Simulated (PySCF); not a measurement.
**C$_{6}$H$_{5}$O, charge −1, SMILES `[O-]c1ccccc1`: what the electrons do**

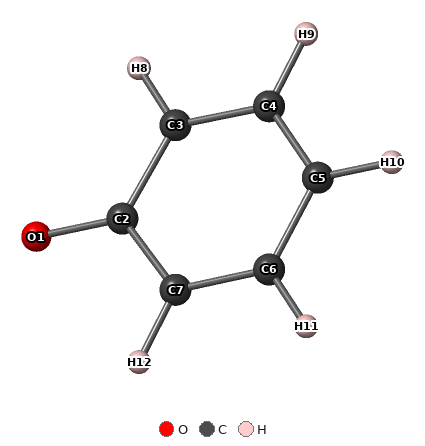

The molecule, with its atoms numbered as below. No frequency check shows the geometry to be a minimum.

Cartesian coordinates (Å):

```
O1       2.3239    0.0000    0.0000
C2       1.0627   -0.0000    0.0000
C3       0.2844   -1.2024    0.0000
C4      -1.0879   -1.1925    0.0000
C5      -1.8018   -0.0000    0.0000
C6      -1.0880    1.1924    0.0000
C7       0.2843    1.2024    0.0000
H8       0.8194   -2.1472    0.0000
H9      -1.6322   -2.1365    0.0000
H10     -2.8871    0.0000    0.0000
H11     -1.6323    2.1364    0.0000
H12      0.8194    2.1472    0.0000
```

## 1. Localised orbitals

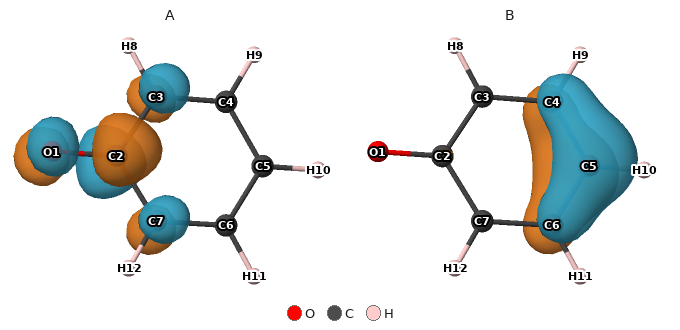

Intrinsic bond orbitals (IBO), occupied and valence-virtual; each surface holds about 70 % of the orbital's density. Energies are diagonal elements of the Fock matrix.

Computed with PySCF, PBE/6-31G*, geometry: GFN2-xTB. The basis has no diffuse functions, which an anion needs.

**Identify each orbital.**

By panel:
- A: delocalised π* orbital mainly over C2, O1, C3 and C7 (C2 53 %, O1 21 %, C3 11 %; 7.9 eV)
- B: delocalised π orbital mainly over C5, C6 and C4 (C5 57 %, C6 19 %, C4 19 %; −1.4 eV)

**How do all the valence pairs divide up?**

18 pairs: 12 σ bonds, 3 delocalised π orbitals, 2 lone pairs and 1 two-centre π bond.

## 2. Magnetic shielding

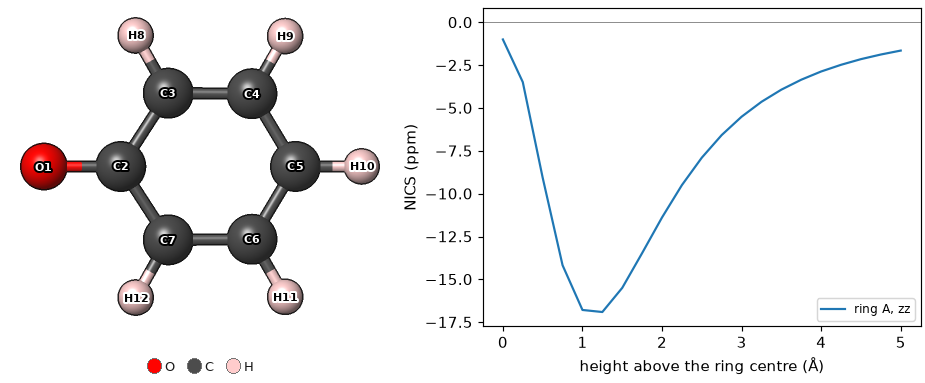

GIAO NICS scans along the ring normals; ring A: 6-membered ring C2/C3/C4/C5/C6/C7.

Computed with PySCF, B3LYP/6-31G*, geometry: GFN2-xTB. The highest occupied Kohn–Sham orbital has positive energy, a self-interaction fault of such functionals for anions. The basis has no diffuse functions, which an anion needs.

**Read the scans.**

Ring A is moderately diatropic (aromatic): NICSzz reaches −16.9 ppm at 1.25 Å; NICS(0) = −6.0, NICS(1) = −7.0, NICS(1)zz = −16.8 ppm.

**What absolute proton shieldings does the same calculation give?**

From 26.3 ppm (H9 and H11) to 27.8 ppm (H10).

## 3. The π system

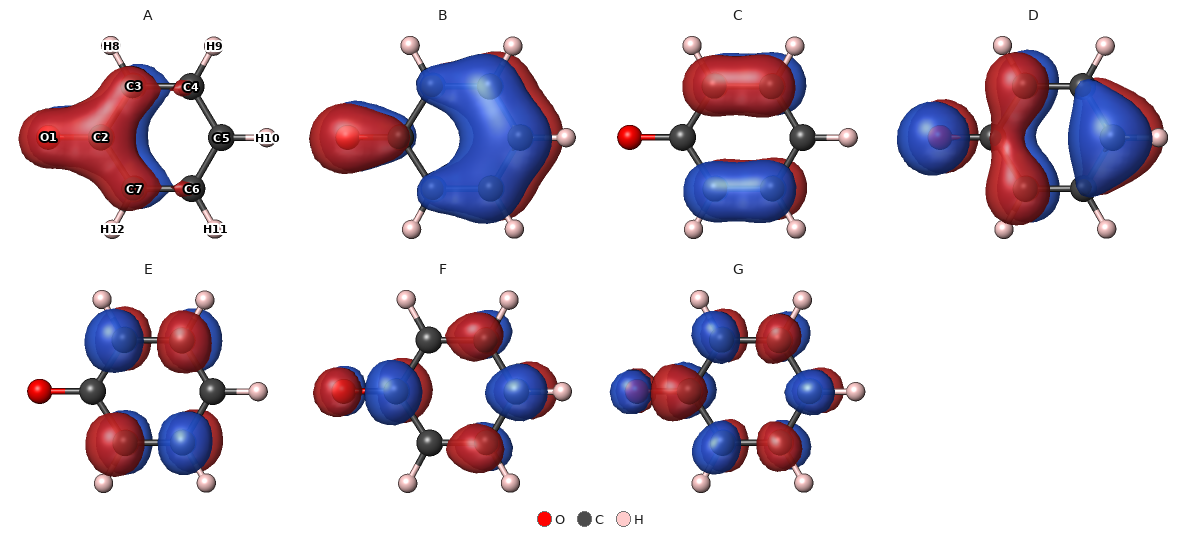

Natural orbitals of the π active space, CASSCF(8,7), singlet state, in order of falling occupation.

Computed with PySCF, def2-SVP basis, geometry: GFN2-xTB. The basis has no diffuse functions, which an anion needs.

**What are the natural occupation numbers?**

A 1.98, B 1.97, C 1.94, D 1.94, E 0.08, F 0.07, G 0.03.

**How multiconfigurational is the state?**

The leading determinant weighs 0.91; the effective number of unpaired electrons, Σ n²(2−n)², is 0.08; the most occupied of the weakly occupied orbitals holds 0.08 e, as in an ordinary closed-shell π system. The active space lowers the energy by 1.87 eV against Hartree–Fock.

**Where does the lowest triplet lie relative to the singlet, at this geometry and within this active space?**

3.54 eV above it by strongly contracted NEVPT2 (+3.42 eV by CASSCF); a small basis tends to put such gaps a few tenths of an eV too high. This is a vertical energy for π states alone; a state that uses lone pairs or σ orbitals may lie lower.

Run times: 3 timed runs behind this (inputs of 12 atoms) took 20 to 86 s of wall time each, on one thread of Arm Neoverse V2. The hosts were shared with other jobs, which can slow a run.
